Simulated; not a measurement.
# C4H6I radical: geometry and frequencies

The task, for C4H6I radical: geometry and frequencies. Spin multiplicity 2.

Program: an electronic-structure code. Level of theory: the levels named in each step. These are calculated values, not measurements.

## (1) The structure to begin with

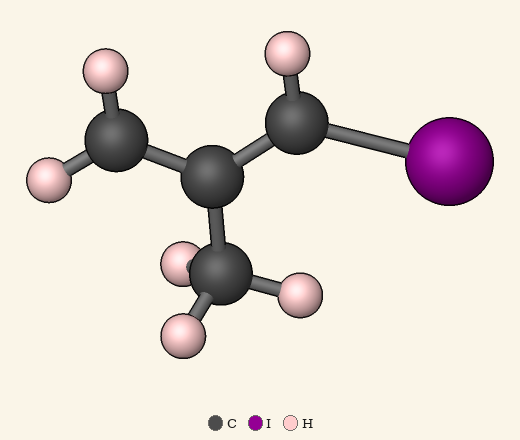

Start, viewed from a chosen angle; carbon dark grey, iodine purple, hydrogen pink.

As a file:

```xyz
11

C    -3.4053    0.4532   -0.0155
C    -2.0521    0.6755   -0.0869
C    -1.5689    2.0701   -0.3600
C    -1.1922   -0.3915    0.0953
I     0.8879   -0.3184    0.0425
H    -4.1028    1.2582   -0.1535
H    -3.8081   -0.5239    0.1797
H    -1.9259    2.7448    0.4168
H    -0.4850    2.1210   -0.4036
H    -1.9607    2.4178   -1.3139
H    -1.5775   -1.3776    0.2874
```

## (2) A rough first relaxation, PBE-D4/def2-SVP

input.yaml

```yaml
crystal:
  periodic: [false, false, false]
  atoms:
    - { symbol: C, position_ang: [-3.4053, 0.45317, -0.01551] }
    - { symbol: C, position_ang: [-2.05213, 0.67547, -0.08691] }
    - { symbol: C, position_ang: [-1.56888, 2.07007, -0.36005] }
    - { symbol: C, position_ang: [-1.19221, -0.39154, 0.09531] }
    - { symbol: I, position_ang: [0.88791, -0.31844, 0.0425] }
    - { symbol: H, position_ang: [-4.1028, 1.25823, -0.15351] }
    - { symbol: H, position_ang: [-3.80812, -0.52394, 0.17968] }
    - { symbol: H, position_ang: [-1.92587, 2.74476, 0.4168] }
    - { symbol: H, position_ang: [-0.48496, 2.12098, -0.4036] }
    - { symbol: H, position_ang: [-1.96066, 2.41781, -1.31395] }
    - { symbol: H, position_ang: [-1.57753, -1.3776, 0.28743] }
magnetization:
  spin_polarized: true
  initial_magnetization: 1
basis:
  gaussian: { orbitals: def2-SVP }
hamiltonian:
  xc: pbe
  dispersion: d4
relax:
  f_tol: 0.03
  max_steps: 200
```

Command:

```sh
> dft run input.yaml --threads 4 --pin off --max-ram 10240MiB --backend cpu --events-out ev --progress --plain --runs-dir out
```

Output:

```text
Warning: RAYON_NUM_THREADS=4 ignored (pool sized by the plan → 4); use --threads N
The last accepted step is kept in <dir> (removed where the run ends without a failure and the disk answers)
Engine: dft, x86_64-unknown-linux-gnu
Functional definition: PBE
  parameter kappa = 0.804
  parameter beta = 0.06672455060314922
  exchange = pbe_x(kappa = kappa, mu = beta*pi^2/3)
  correlation = pbe_c(beta = beta)
1296 factors; their error is unknown
mean field evaluation 1: about -12312.0399 eV, gradient 6.1e1 eV
mean field evaluation 2: about -12150.6367 eV, gradient 1.6e2 eV
mean field evaluation 4: about -12328.7417 eV, gradient 3.5e1 eV
mean field evaluation 8: about -12335.7379 eV, gradient 4.1e-1 eV
mean field evaluation 16: about -12335.6855 eV, gradient 1.5e-3 eV
mean field -12335.68545487 eV, -453.3280790384 hartree, gradient 2.1e-5 eV, S^2 0.763715; 0 other end points of the search recorded, 0 dependent functions left out
the calculation of the forces begins
reference -12335.68548779 eV, -453.3280802483 hartree; 28, 27 occupied and 84, 85 virtual orbitals, 1296 factors
relax step   1: F+E_penalty+E_count = -12335.94995401 eV  Δ(F+E_penalty+E_count) = +0.000e0 eV  max|allowed force component| = 8.603e-1 eV/Å  Δτ_max = 0.0000 Å  (34 SCF iters, accepted)
these checks for a lower state are left out or cut short: starts, cluster_reference, orbital_swaps, neighbouring_geometries, increment
1296 factors; their error is unknown
mean field -12335.76878015 eV, -453.3311411860 hartree, gradient 1.4e-5 eV, S^2 0.764895; 0 other end points of the search recorded, 0 dependent functions left out
the calculation of the forces begins
reference -12335.76881335 eV, -453.3311424064 hartree; 28, 27 occupied and 84, 85 virtual orbitals, 1296 factors
relax step   2: F+E_penalty+E_count = -12336.03063530 eV  Δ(F+E_penalty+E_count) = -8.068e-2 eV  max|allowed force component| = 2.192e-1 eV/Å  Δτ_max = 0.0328 Å  (36 SCF iters, accepted)
these checks for a lower state are left out or cut short: starts, cluster_reference, orbital_swaps, neighbouring_geometries, increment
1296 factors; their error is unknown
mean field evaluation 32: about -12335.7751 eV, gradient 1.2e-4 eV
mean field -12335.77506766 eV, -453.3313722480 hartree, gradient 1.1e-5 eV, S^2 0.765281; 0 other end points of the search recorded, 0 dependent functions left out
the calculation of the forces begins
reference -12335.77510094 eV, -453.3313734709 hartree; 28, 27 occupied and 84, 85 virtual orbitals, 1296 factors
relax step   3: F+E_penalty+E_count = -12336.03689811 eV  Δ(F+E_penalty+E_count) = -6.263e-3 eV  max|allowed force component| = 3.565e-2 eV/Å  Δτ_max = 0.0161 Å  (36 SCF iters, accepted)
these checks for a lower state are left out or cut short: starts, cluster_reference, orbital_swaps, neighbouring_geometries, increment
1296 factors; their error is unknown
mean field -12335.77548831 eV, -453.3313877065 hartree, gradient 1.6e-5 eV, S^2 0.765324; 0 other end points of the search recorded, 0 dependent functions left out
the calculation of the forces begins
reference -12335.77552160 eV, -453.3313889297 hartree; 28, 27 occupied and 84, 85 virtual orbitals, 1296 factors
relax step   4: F+E_penalty+E_count = -12336.03702538 eV  Δ(F+E_penalty+E_count) = -1.273e-4 eV  max|allowed force component| = 1.191e-2 eV/Å  Δτ_max = 0.0088 Å  (28 SCF iters, accepted)
1296 factors; their error is unknown
mean field evaluation 64: about -12335.7755 eV, gradient 2.4e-5 eV
mean field -12335.77548831 eV, -453.3313877065 hartree, gradient 1.6e-5 eV, S^2 0.765324; 1 other end points of the search recorded, 0 dependent functions left out
the calculation of the forces begins
reference -12335.77552160 eV, -453.3313889297 hartree; 28, 27 occupied and 84, 85 virtual orbitals, 1296 factors
Total energy: -12336.03705867 eV, -453.3410002398 hartree
Atom 0 at    -3.428469     0.444874    -0.013982 Å, force    -0.009655    -0.001464    -0.002299 eV/Å
Atom 1 at    -2.050681     0.679285    -0.088580 Å, force     0.011914     0.001034     0.003786 eV/Å
Atom 2 at    -1.560968     2.084223    -0.364889 Å, force    -0.000117    -0.006689    -0.000907 eV/Å
Atom 3 at    -1.182735    -0.405063     0.098373 Å, force    -0.008446     0.001659     0.000454 eV/Å
Atom 4 at     0.904788    -0.336990     0.042217 Å, force    -0.002964     0.004317    -0.001219 eV/Å
Atom 5 at    -4.148377     1.265342    -0.154386 Å, force     0.004684    -0.001662     0.000754 eV/Å
Atom 6 at    -3.829249    -0.560429     0.185227 Å, force     0.005784     0.000007     0.000154 eV/Å
Atom 7 at    -1.916115     2.781410     0.420893 Å, force     0.000688    -0.001301    -0.001578 eV/Å
Atom 8 at    -0.457258     2.142796    -0.402231 Å, force    -0.000232     0.000415    -0.000290 eV/Å
Atom 9 at    -1.958067     2.450840    -1.333156 Å, force     0.001071     0.000334     0.002248 eV/Å
Atom 10 at    -1.563419    -1.417319     0.298702 Å, force    -0.002726     0.003352    -0.001102 eV/Å
Dipole moment:    -0.152669     0.099105    -0.015322 e Å
```

Wall time 8.7 s (4 threads of Intel Xeon Platinum 8375C at 2.90GHz (Ice Lake), shared host); peak memory 0.21 GiB.

Relaxation path:

| step | energy from step 1 (eV) | largest force component (eV/Å) |
| --- | --- | --- |
| 1 | 0.0000 | 0.8603 |
| 2 | -0.0807 | 0.2192 |
| 3 | -0.0869 | 0.0357 |
| 4 | -0.0871 | 0.0119 |

Step 1 is the start.

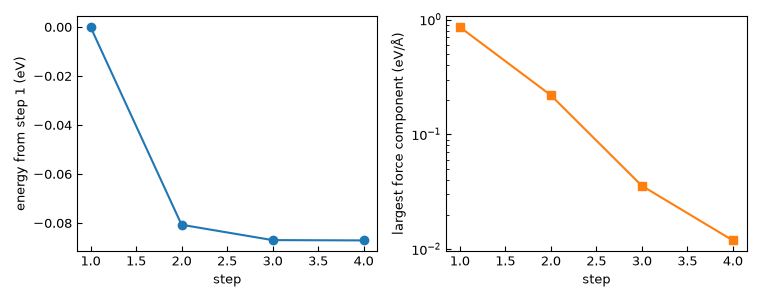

Energy and largest force along the relaxation.

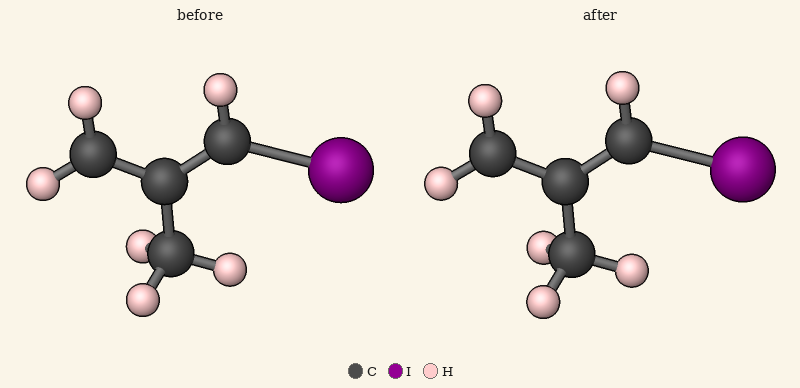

Before and after, at one scale.

Before: Bond lengths: C1–C2 1.373 Å, C2–C3 1.501 Å, C2–C4 1.382 Å, C4–I5 2.082 Å, C1–H6 1.074 Å, C1–H7 1.075 Å, C3–H8 1.089 Å, C3–H9 1.086 Å, C3–H10 1.088 Å, C4–H11 1.076 Å. Angles (14 of 15 angles, heavy atoms first): C1–C2–C3 118.5°, C1–C2–C4 118.8°, C3–C2–C4 122.7°, C2–C4–I5 126.2°, C2–C1–H6 120.8°, C2–C1–H7 121.7°, C2–C3–H8 109.9°, C2–C3–H9 111.9°, C2–C3–H10 109.9°, C2–C4–H11 120.5°, I5–C4–H11 113.2°, H6–C1–H7 117.5°, H8–C3–H9 109.1°, H8–C3–H10 108.0°.

After: Bond lengths: C1–C2 1.400 Å, C2–C3 1.513 Å, C2–C4 1.401 Å, C4–I5 2.089 Å, C1–H6 1.101 Å, C1–H7 1.100 Å, C3–H8 1.109 Å, C3–H9 1.106 Å, C3–H10 1.109 Å, C4–H11 1.100 Å. Angles (14 of 15 angles, heavy atoms first): C1–C2–C3 118.9°, C1–C2–C4 118.2°, C3–C2–C4 122.8°, C2–C4–I5 126.2°, C2–C1–H6 120.8°, C2–C1–H7 121.4°, C2–C3–H8 110.5°, C2–C3–H9 112.2°, C2–C3–H10 110.5°, C2–C4–H11 121.5°, I5–C4–H11 112.4°, H6–C1–H7 117.8°, H8–C3–H9 108.1°, H8–C3–H10 107.2°.

## (3) Relaxation, PBE0-D4/def2-TZVPP

input.yaml

```yaml
crystal:
  periodic: [false, false, false]
  atoms:
    - { symbol: C, position_ang: [-3.42846872, 0.44487414, -0.01398201] }
    - { symbol: C, position_ang: [-2.05068089, 0.67928529, -0.08857977] }
    - { symbol: C, position_ang: [-1.56096772, 2.08422345, -0.36488875] }
    - { symbol: C, position_ang: [-1.18273531, -0.40506286, 0.0983735] }
    - { symbol: I, position_ang: [0.90478817, -0.33699023, 0.04221695] }
    - { symbol: H, position_ang: [-4.14837739, 1.26534237, -0.1543862] }
    - { symbol: H, position_ang: [-3.82924872, -0.5604285, 0.18522692] }
    - { symbol: H, position_ang: [-1.91611476, 2.78141042, 0.42089348] }
    - { symbol: H, position_ang: [-0.45725824, 2.14279578, -0.40223078] }
    - { symbol: H, position_ang: [-1.95806708, 2.4508395, -1.33315565] }
    - { symbol: H, position_ang: [-1.56341933, -1.41731936, 0.29870232] }
magnetization:
  spin_polarized: true
  initial_magnetization: 1
basis:
  gaussian: { orbitals: def2-TZVPP }
hamiltonian:
  xc: pbe0
  dispersion: d4
relax:
  f_tol: 0.002
  max_steps: 150
```

Command:

```sh
> dft run input.yaml --threads 4 --pin off --max-ram 10240MiB --backend cpu --events-out ev --progress --plain --runs-dir out
```

Output:

```text
Warning: RAYON_NUM_THREADS=4 ignored (pool sized by the plan → 4); use --threads N
[... 2 set-up lines as earlier in the session ...]
Functional definition: PBE0
  parameter a = 0.25
[... 2 set-up lines as earlier in the session ...]
  exchange = (1 - a)*pbe_x(kappa = kappa, mu = beta*pi^2/3) + a*exact_x
[... 1 set-up line as earlier in the session ...]
1492 factors; their error is unknown
mean field evaluation 1: about -12324.3306 eV, gradient 5.5e1 eV
mean field evaluation 2: about -12259.3211 eV, gradient 1.1e2 eV
mean field evaluation 4: about -12340.2541 eV, gradient 1.6e1 eV
mean field evaluation 8: about -12341.6846 eV, gradient 3.7e-1 eV
mean field evaluation 16: about -12341.9544 eV, gradient 2.1e-3 eV
mean field -12341.95438648 eV, -453.5584580260 hartree, gradient 4.8e-5 eV, S^2 0.791546; 0 other end points of the search recorded, 0 dependent functions left out
the calculation of the forces begins
reference -12341.95441795 eV, -453.5584591824 hartree; 28, 27 occupied and 230, 231 virtual orbitals, 1492 factors
relax step   1: F+E_penalty+E_count = -12342.17678218 eV  Δ(F+E_penalty+E_count) = +0.000e0 eV  max|allowed force component| = 6.032e-1 eV/Å  Δτ_max = 0.0000 Å  (39 SCF iters, accepted)
these checks for a lower state are left out or cut short: starts, cluster_reference, orbital_swaps, neighbouring_geometries, increment
1492 factors; their error is unknown
mean field -12342.00665302 eV, -453.5603787859 hartree, gradient 2.1e-5 eV, S^2 0.788383; 0 other end points of the search recorded, 0 dependent functions left out
the calculation of the forces begins
reference -12342.00668421 eV, -453.5603799321 hartree; 28, 27 occupied and 230, 231 virtual orbitals, 1492 factors
relax step   2: F+E_penalty+E_count = -12342.23176868 eV  Δ(F+E_penalty+E_count) = -5.499e-2 eV  max|allowed force component| = 1.925e-1 eV/Å  Δτ_max = 0.0526 Å  (40 SCF iters, accepted)
these checks for a lower state are left out or cut short: starts, cluster_reference, orbital_swaps, neighbouring_geometries, increment
1492 factors; their error is unknown
mean field evaluation 32: about -12341.7429 eV, gradient 4.0e-3 eV
mean field -12342.01102111 eV, -453.5605393103 hartree, gradient 1.4e-5 eV, S^2 0.787764; 0 other end points of the search recorded, 0 dependent functions left out
the calculation of the forces begins
reference -12342.01105225 eV, -453.5605404545 hartree; 28, 27 occupied and 230, 231 virtual orbitals, 1492 factors
relax step   3: F+E_penalty+E_count = -12342.23590640 eV  Δ(F+E_penalty+E_count) = -4.138e-3 eV  max|allowed force component| = 2.680e-2 eV/Å  Δτ_max = 0.0195 Å  (38 SCF iters, accepted)
[... from here on, the SCF cycles and remarks between the steps are left out ...]
relax step   4: F+E_penalty+E_count = -12342.23597275 eV  Δ(F+E_penalty+E_count) = -6.635e-5 eV  max|allowed force component| = 1.217e-2 eV/Å  Δτ_max = 0.0041 Å  (40 SCF iters, accepted)
relax step   5: F+E_penalty+E_count = -12342.23597696 eV  Δ(F+E_penalty+E_count) = -4.213e-6 eV  max|allowed force component| = 6.251e-3 eV/Å  Δτ_max = 0.0009 Å  (39 SCF iters, accepted)
relax step   6: F+E_penalty+E_count = -12342.23597838 eV  Δ(F+E_penalty+E_count) = -1.423e-6 eV  max|allowed force component| = 2.507e-3 eV/Å  Δτ_max = 0.0004 Å  (39 SCF iters, accepted)
relax step   7: F+E_penalty+E_count = -12342.23597898 eV  Δ(F+E_penalty+E_count) = -6.024e-7 eV  max|allowed force component| = 1.100e-3 eV/Å  Δτ_max = 0.0004 Å  (39 SCF iters, accepted)
relax step   8: F+E_penalty+E_count = -12342.23605007 eV  Δ(F+E_penalty+E_count) = -7.108e-5 eV  max|allowed force component| = 1.014e-2 eV/Å  Δτ_max = 0.0216 Å  (37 SCF iters, accepted)
relax step   9: F+E_penalty+E_count = -12342.23607550 eV  Δ(F+E_penalty+E_count) = -2.543e-5 eV  max|allowed force component| = 1.671e-2 eV/Å  Δτ_max = 0.0044 Å  (40 SCF iters, accepted)
relax step  10: F+E_penalty+E_count = -12342.23623881 eV  Δ(F+E_penalty+E_count) = -1.633e-4 eV  max|allowed force component| = 3.220e-2 eV/Å  Δτ_max = 0.0209 Å  (38 SCF iters, accepted)
relax step  11: F+E_penalty+E_count = -12342.22865812 eV  Δ(F+E_penalty+E_count) = +7.581e-3 eV  max|allowed force component| = 4.662e-1 eV/Å  Δτ_max = 0.1976 Å  (40 SCF iters, rejected (line search))
relax step  12: F+E_penalty+E_count = -12342.22006485 eV  Δ(F+E_penalty+E_count) = +1.617e-2 eV  max|allowed force component| = 7.289e-1 eV/Å  Δτ_max = 0.0793 Å  (40 SCF iters, rejected (line search))
relax step  13: F+E_penalty+E_count = -12342.23691173 eV  Δ(F+E_penalty+E_count) = -6.729e-4 eV  max|allowed force component| = 2.455e-2 eV/Å  Δτ_max = 0.0397 Å  (37 SCF iters, accepted)
relax step  14: F+E_penalty+E_count = -12342.23866379 eV  Δ(F+E_penalty+E_count) = -1.752e-3 eV  max|allowed force component| = 6.671e-2 eV/Å  Δτ_max = 0.0712 Å  (36 SCF iters, accepted)
relax step  15: F+E_penalty+E_count = -12342.24077647 eV  Δ(F+E_penalty+E_count) = -2.113e-3 eV  max|allowed force component| = 1.783e-1 eV/Å  Δτ_max = 0.0902 Å  (38 SCF iters, accepted)
relax step  16: F+E_penalty+E_count = -12342.24373400 eV  Δ(F+E_penalty+E_count) = -2.958e-3 eV  max|allowed force component| = 2.227e-1 eV/Å  Δτ_max = 0.0695 Å  (39 SCF iters, accepted)
relax step  17: F+E_penalty+E_count = -12342.24703018 eV  Δ(F+E_penalty+E_count) = -3.296e-3 eV  max|allowed force component| = 2.961e-1 eV/Å  Δτ_max = 0.0958 Å  (39 SCF iters, accepted)
relax step  18: F+E_penalty+E_count = -12342.25972276 eV  Δ(F+E_penalty+E_count) = -1.269e-2 eV  max|allowed force component| = 3.908e-1 eV/Å  Δτ_max = 0.2000 Å  (39 SCF iters, accepted)
relax step  19: F+E_penalty+E_count = -12342.27734510 eV  Δ(F+E_penalty+E_count) = -1.762e-2 eV  max|allowed force component| = 5.775e-2 eV/Å  Δτ_max = 0.1698 Å  (39 SCF iters, accepted)
relax step  20: F+E_penalty+E_count = -12342.25403453 eV  Δ(F+E_penalty+E_count) = +2.331e-2 eV  max|allowed force component| = 6.397e-1 eV/Å  Δτ_max = 0.1953 Å  (40 SCF iters, rejected (line search))
relax step  21: F+E_penalty+E_count = -12342.28027591 eV  Δ(F+E_penalty+E_count) = -2.931e-3 eV  max|allowed force component| = 9.713e-2 eV/Å  Δτ_max = 0.0854 Å  (36 SCF iters, accepted)
relax step  22: F+E_penalty+E_count = -12342.28028215 eV  Δ(F+E_penalty+E_count) = -6.236e-6 eV  max|allowed force component| = 1.508e-1 eV/Å  Δτ_max = 0.0803 Å  (38 SCF iters, accepted)
relax step  23: F+E_penalty+E_count = -12342.28232702 eV  Δ(F+E_penalty+E_count) = -2.045e-3 eV  max|allowed force component| = 1.249e-2 eV/Å  Δτ_max = 0.0143 Å  (40 SCF iters, accepted)
relax step  24: F+E_penalty+E_count = -12342.28233221 eV  Δ(F+E_penalty+E_count) = -5.187e-6 eV  max|allowed force component| = 5.238e-3 eV/Å  Δτ_max = 0.0037 Å  (40 SCF iters, accepted)
relax step  25: F+E_penalty+E_count = -12342.28235642 eV  Δ(F+E_penalty+E_count) = -2.421e-5 eV  max|allowed force component| = 9.375e-4 eV/Å  Δτ_max = 0.0051 Å  (40 SCF iters, accepted)
relax step  26: F+E_penalty+E_count = -12342.28235920 eV  Δ(F+E_penalty+E_count) = -2.781e-6 eV  max|allowed force component| = 1.081e-3 eV/Å  Δτ_max = 0.0031 Å  (39 SCF iters, accepted)
relax step  27: F+E_penalty+E_count = -12342.28235899 eV  Δ(F+E_penalty+E_count) = +2.074e-7 eV  max|allowed force component| = 2.599e-3 eV/Å  Δτ_max = 0.0021 Å  (40 SCF iters, rejected (line search))
these checks for a lower state are left out or cut short: starts, cluster_reference, orbital_swaps, neighbouring_geometries, increment
1492 factors; their error is unknown
mean field -12342.05510112 eV, -453.5621592207 hartree, gradient 1.9e-5 eV, S^2 0.786739; 0 other end points of the search recorded, 0 dependent functions left out
the calculation of the forces begins
reference -12342.05513215 eV, -453.5621603609 hartree; 28, 27 occupied and 230, 231 virtual orbitals, 1492 factors
relax step  28: F+E_penalty+E_count = -12342.28235985 eV  Δ(F+E_penalty+E_count) = -6.500e-7 eV  max|allowed force component| = 5.893e-4 eV/Å  Δτ_max = 0.0010 Å  (39 SCF iters, accepted)
1492 factors; their error is unknown
mean field evaluation 224: about -12341.7898 eV, gradient 6.5e-4 eV
mean field -12342.05510112 eV, -453.5621592207 hartree, gradient 1.9e-5 eV, S^2 0.786739; 1 other end points of the search recorded, 0 dependent functions left out
the calculation of the forces begins
reference -12342.05513215 eV, -453.5621603609 hartree; 28, 27 occupied and 230, 231 virtual orbitals, 1492 factors
Total energy: -12342.28239087 eV, -453.5705119652 hartree
Atom 0 at    -3.419587     0.407948    -0.193579 Å, force     0.000015     0.000203     0.000121 eV/Å
Atom 1 at    -2.071727     0.677144    -0.099754 Å, force     0.000355    -0.000438    -0.000177 eV/Å
Atom 2 at    -1.559152     2.059401    -0.370931 Å, force    -0.000327     0.000421     0.000166 eV/Å
Atom 3 at    -1.209064    -0.354173     0.248884 Å, force    -0.000589     0.000132     0.000075 eV/Å
Atom 4 at     0.826858    -0.154050     0.440379 Å, force     0.000157     0.000067    -0.000035 eV/Å
Atom 5 at    -4.125585     1.182356    -0.462182 Å, force     0.000053    -0.000076    -0.000084 eV/Å
Atom 6 at    -3.807769    -0.584232    -0.001224 Å, force    -0.000055    -0.000070    -0.000040 eV/Å
Atom 7 at    -1.040571     2.461735     0.502036 Å, force     0.000241    -0.000076     0.000039 eV/Å
Atom 8 at    -0.840122     2.054958    -1.193019 Å, force     0.000136    -0.000268    -0.000045 eV/Å
Atom 9 at    -2.375868     2.732079    -0.628922 Å, force    -0.000139     0.000046     0.000005 eV/Å
Atom 10 at    -1.567962    -1.354196     0.446502 Å, force     0.000154     0.000058    -0.000025 eV/Å
Dipole moment:    -0.198714     0.078727    -0.042191 e Å
```

Run time: 2.9 min. Hardware: 4 threads of Intel Xeon Platinum 8375C at 2.90GHz (Ice Lake), shared host; peak memory 0.99 GiB.

Step by step:

| step | energy from step 1 (eV) | largest force component (eV/Å) |
| --- | --- | --- |
| 1 | 0.0000 | 0.6032 |
| 2 | -0.0550 | 0.1925 |
| 3 | -0.0591 | 0.0268 |
| 4 | -0.0592 | 0.0122 |
| 5 | -0.0592 | 0.0063 |
| 6 | -0.0592 | 0.0025 |
| 7 | -0.0592 | 0.0011 |
| 8 | -0.0593 | 0.0101 |
| 9 | -0.0593 | 0.0167 |
| 10 | -0.0595 | 0.0322 |
| 11 | -0.0519 | 0.4662 |
| 12 | -0.0433 | 0.7289 |
| 13 | -0.0601 | 0.0245 |
| 14 | -0.0619 | 0.0667 |
| 15 | -0.0640 | 0.1783 |
| 16 | -0.0670 | 0.2227 |
| 17 | -0.0702 | 0.2961 |
| 18 | -0.0829 | 0.3908 |
| 19 | -0.1006 | 0.0578 |
| 20 | -0.0773 | 0.6397 |
| 21 | -0.1035 | 0.0971 |
| 22 | -0.1035 | 0.1508 |
| 23 | -0.1055 | 0.0125 |
| 24 | -0.1056 | 0.0052 |
| 25 | -0.1056 | 0.0009 |
| 26 | -0.1056 | 0.0011 |
| 27 | -0.1056 | 0.0026 |
| 28 | -0.1056 | 0.0006 |

Step 1 is the start. Steps 11, 12, 20, 27 were tried and not accepted.

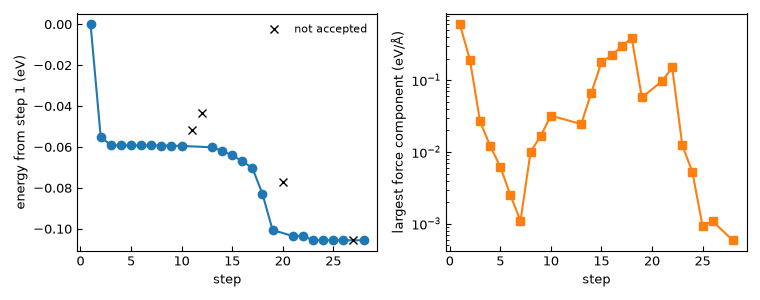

Energy and largest force along the relaxation.

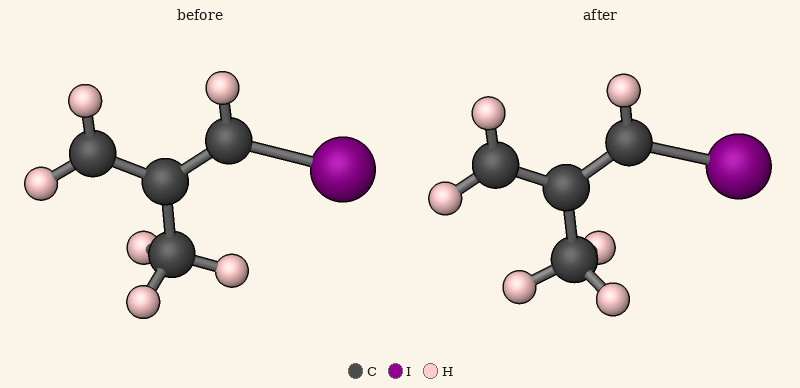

The structure before (left) and after (right) the relaxation, drawn at the same scale.

Before: Bond lengths: C1–C2 1.400 Å, C2–C3 1.513 Å, C2–C4 1.401 Å, C4–I5 2.089 Å, C1–H6 1.101 Å, C1–H7 1.100 Å, C3–H8 1.109 Å, C3–H9 1.106 Å, C3–H10 1.109 Å, C4–H11 1.100 Å. Angles (14 of 15 angles, heavy atoms first): C1–C2–C3 118.9°, C1–C2–C4 118.2°, C3–C2–C4 122.8°, C2–C4–I5 126.2°, C2–C1–H6 120.8°, C2–C1–H7 121.4°, C2–C3–H8 110.5°, C2–C3–H9 112.2°, C2–C3–H10 110.5°, C2–C4–H11 121.5°, I5–C4–H11 112.4°, H6–C1–H7 117.8°, H8–C3–H9 108.1°, H8–C3–H10 107.2°.

After: Bond lengths: C1–C2 1.378 Å, C2–C3 1.499 Å, C2–C4 1.389 Å, C4–I5 2.055 Å, C1–H6 1.082 Å, C1–H7 1.083 Å, C3–H8 1.092 Å, C3–H9 1.092 Å, C3–H10 1.089 Å, C4–H11 1.081 Å. Angles (14 of 15 angles, heavy atoms first): C1–C2–C3 120.2°, C1–C2–C4 118.7°, C3–C2–C4 121.2°, C2–C4–I5 124.5°, C2–C1–H6 121.0°, C2–C1–H7 121.2°, C2–C3–H8 110.9°, C2–C3–H9 110.9°, C2–C3–H10 110.9°, C2–C4–H11 121.8°, I5–C4–H11 113.7°, H6–C1–H7 117.8°, H8–C3–H9 106.9°, H8–C3–H10 108.5°.

(Part 1 of 2 ends here.)
